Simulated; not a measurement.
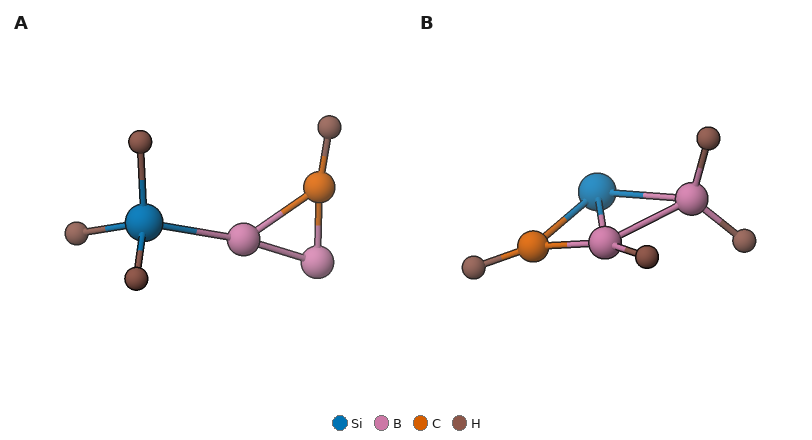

2 stationary structures of one formula. Geometries: PBE-D4/def2-SVP. Electronic energies: PBE-D4/def2-SVP, without zero-point energy. No frequency run is at hand to confirm each as a minimum. Each is one conformer, not always the lowest.

### Rank them by energy, lowest first.

B is lowest (Cs); A lies 1.783 eV above it (Cs).

Run times: of two timed runs behind this (inputs of 8 atoms), the shorter took 9 s of wall time and the longer 13 s, on 2 threads of Intel Xeon Platinum 8488C. The hosts were shared, and the program was a development build.
